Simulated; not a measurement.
Single-point calculation of RbLi

- system: RbLi (P2₁/m, 4 atoms in the cell)
- method: DFT, PBE, plane waves, PAW, no spin polarisation

The structure was made by swapping elements on the sites of another compound; it need not be a known phase. Some settings of this run were made unusual or wrong on purpose.

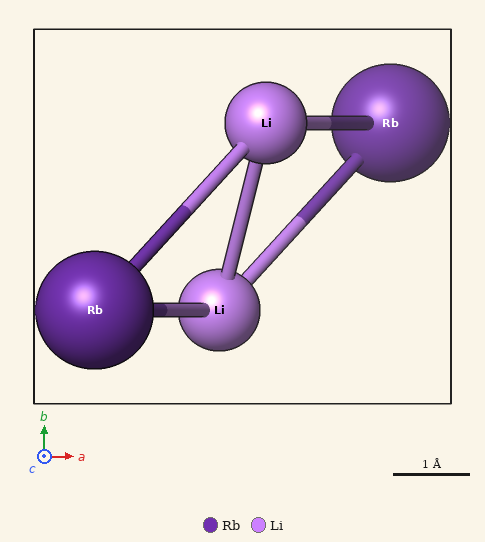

Figure 1. The structure (ball-and-stick view of the cell of the calculation, along the c axis).

## Input
```yaml
crystal:
  lattice:
    - [6.0066410505, 0.0, -0.067220567]
    - [0.0, 4.978322708, 0.0]
    - [-2.9271084504, 0.0, 7.265827049]
  atoms:
    - { symbol: Rb, position: [0.1453698996, 0.25, 0.791112056] }
    - { symbol: Rb, position: [0.8546301004, 0.75, 0.208887944] }
    - { symbol: Li, position: [0.4440386535, 0.25, 0.3858850728] }
    - { symbol: Li, position: [0.5559613465, 0.75, 0.6141149272] }
basis:
  ecutwfc: 420
kpoints:
  mp_grid: { grid: [1, 1, 1] }
hamiltonian:
  xc: pbe
scf:
  occupations: { method: gaussian, width: 0.1 }
  max_iter: 80
output:
  forces: true
  eigenvalues: true
  stress: true
```

Command:
```bash
dft run input.yaml --threads 1 --pin off --max-ram 2560MiB --backend cpu --events-out ev --progress --plain --runs-dir out
```

## The program's output
```
Engine: dft, x86_64-unknown-linux-gnu
Pseudopotentials: kind: paw
Pseudopotential: Rb, paw, valence charge 9, recommended cutoff 420 eV (normal), Rb.paw
Pseudopotential: Li, paw, valence charge 3, recommended cutoff 420 eV (normal), Li.paw
Functional definition: PBE
  parameter kappa = 0.804
  parameter beta = 0.06672455060314922
  exchange = pbe_x(kappa = kappa, mu = beta*pi^2/3)
  correlation = pbe_c(beta = beta)
Crystal: 4 atoms, lattice volume = 216.290 Å³
Basis set: ecut = 420 eV, 4231 PW (Γ), exchange–correlation on 90×72×108 points (8 copies of the dense FFT grid, shifted against one another)
Bands: 16, of which v1, the nominal top of the filled ones, is band 12 counted from 1 (11 counted from 0)
Symmetry: 4 space group operations
Space group: P21/m (ITA 11), of the structure as read, at distance tolerance 6.0e-5 Å
k-points: 1
Non-local potential: Rb, projectors of the file, l = 0: 3, l = 1: 2, l = 2: 2
Non-local potential: Li, projectors of the file, l = 0: 3, l = 1: 2, l = 2: 1
PAW form: soft (Blöchl's): semilocal exchange-correlation on the pseudo side does not see the compensation charge
PAW one-centre angular grid: Rb, 110 points (default); XC on 64 Gauss nodes
PAW one-centre angular grid: Li, 110 points (default); XC on 64 Gauss nodes
Initial density: superposition of atomic densities (neutral atoms: chi_scale 0, normalization atom), corrected by the library's trained network
Initial wavefunctions: pseudopotential atomic-orbital guess
Functional: x = pbe(κ = 0.804, μ = 0.2195149727645171), c = pbe(β = 0.06672455060314922)
SCF iter   1: F=—  HF=-6944.427656 eV  |F-HF|=—  |Δ(HF+E_count)|=         —  Δρ=9.10e-3  dr2=7.81e-1  ethr=1.77e-3  ⟨swp⟩=7.0  Hψ=90  notcnv=0
preconditioner: auto → Resta (q_TF=auto, 1.891 Å⁻¹)  ε∞=4.6  [insulator: Δε(μ)=0.602 eV  Ē_g=2.671 eV  σ=0.100 eV  W_gap=1.00  n_scr=26 (ndim 8)  ℏωp=5.0 eV  f_vac=0.000  D(μ)=0.00/eV (n_scr^D=0)  ε∞_Penn≈4.6]
SCF iter   2: F=—  HF=-6944.341199 eV  |F-HF|=—  |Δ(HF+E_count)|=   8.65e-2  Δρ=5.84e-3  dr2=2.91e-1  ethr=1.77e-3  ⟨swp⟩=2.0  Hψ=25  notcnv=0
SCF iter   3: F=—  HF=-6944.322981 eV  |F-HF|=—  |Δ(HF+E_count)|=   1.82e-2  Δρ=9.03e-4  dr2=5.59e-3  ethr=1.21e-3  ⟨swp⟩=2.0  Hψ=21  notcnv=0
SCF iter   4: F=—  HF=-6944.326725 eV  |F-HF|=—  |Δ(HF+E_count)|=   3.74e-3  Δρ=2.35e-4  dr2=3.66e-4  ethr=2.33e-5  ⟨swp⟩=2.0  Hψ=21  notcnv=0
SCF iter   5: F=—  HF=-6944.327128 eV  |F-HF|=—  |Δ(HF+E_count)|=   4.03e-4  Δρ=8.70e-5  dr2=4.21e-5  ethr=1.53e-6  ⟨swp⟩=2.0  Hψ=24  notcnv=0
SCF iter   6: F=—  HF=-6944.327200 eV  |F-HF|=—  |Δ(HF+E_count)|=   7.15e-5  Δρ=2.17e-5  dr2=2.50e-6  ethr=1.75e-7  ⟨swp⟩=2.0  Hψ=24  notcnv=0
SCF iter   7: F=—  HF=-6944.327202 eV  |F-HF|=—  |Δ(HF+E_count)|=   2.59e-6  Δρ=5.44e-6  dr2=1.49e-7  ethr=1.04e-8  ⟨swp⟩=2.0  Hψ=24  notcnv=0
SCF iter   8: F=-6944.327203 eV  HF=-6944.327203 eV  |F-HF|=8.45e-9  |Δ(HF+E_count)|=   2.49e-7  Δρ=1.60e-6  dr2=1.41e-8  ethr=4.17e-10  ⟨swp⟩=7.0  Hψ=80  notcnv=0
SCF 1 converged in 8 iterations: F = -6944.327203 eV  dr2 = 1.41e-8
  greatest PAW one-centre occupation: 1.000 electrons in one spin orbital (limit 2), on the Li atom at site 3 (counted from 0), in its partial waves of l = 0
SCF converged after 8 iterations
Free energy (F): -6944.327203 eV
Harris-Foulkes:  -6944.327203 eV  (|F-HF|=8.45e-9)
Internal energy: -6944.327202 eV  (E = F + TS)
E sigma→0 (E₀):  -6944.327202 eV
Entropy (-TS):   -0.000000 eV (-0.000 meV/atom)
Fermi energy:    2.119192 eV
--- Per-component energies (eV) ---
  E_band       = -417.592097
  E_kinetic    = 421.317780
  E_local      = -1649.728692  (includes V_loc(G=0)·N_el)
  E_nonlocal   = 280.134182
  E_hartree    = 462.580924
  E_xc         = -278.089509
  E_vxc        = -295.545274  (∫ρ·V_xc dr)
  E_paw        = -5277.907040  (= ΣΔE_a)
  E_vpaw       = -98.931539  (= ΣTr[D̂ρ^β])
  E_aug_tail   = 0.000023  (compensation charges beyond the density's cutoff)
  E_ewald      = -902.634868
  E_smearing   = -0.000000  (= −TS)
  E_closure    = -0.000000  (closes the sum)
  Σ components = -6944.327203   (vs F -6944.327203, Δ=0.00e0)
--- Forces (eV/Å), atoms counted from 1 ---
  atom   1  Rb     0.00000113    -0.00000000     0.03272557
  atom   2  Rb    -0.00000113     0.00000000    -0.03272557
  atom   3  Li    -0.00347737     0.00000000    -0.13477037
  atom   4  Li     0.00347737    -0.00000000     0.13477037
  max |Σ_I F_I| component: 4.34e-19 eV/Å
--- Stress (GPa, compression-positive) ---
       -2.736573      -0.000000       0.050941
       -0.000000      -2.083835      -0.000000
        0.050941      -0.000000       2.003232
  P = ⅓ Tr σ = -0.9391 GPa (-9.391 kbar)
--- Band table (eV) ---
  k-point 0: bands = ["-46.1840", "-46.1764", "-26.6205", "-26.6149", "-10.7958", "-10.7070", "-10.7051", "-10.6900", "-10.6703", "-10.6620", "-0.7308", "1.7607", "2.4777", "2.6586", "3.7471", "3.7672"]
```

## Outcome

```csv
quantity,value
outcome,converged
space group (tolerance 0.01 Å),P2₁/m (11)
electrons treated,24
free energy,−6944.3272 eV
Fermi energy,2.119 eV
gap on the k-point mesh,0.72 eV
pressure,−0.94 GPa
largest force (length of the vector),0.135 eV/Å
hardware,"1 thread of Intel Xeon (Granite Rapids), 192 GiB of memory available, shared host"
wall time,0.62 s
peak memory,0.34 GiB
```

## What went wrong

The input was spoiled on purpose: one k-point for a small cell (`kpoints.mp_grid.grid`). One point cannot sample the zone of a small cell. The program still converged, but the numbers can't be taken as results for the intended system.
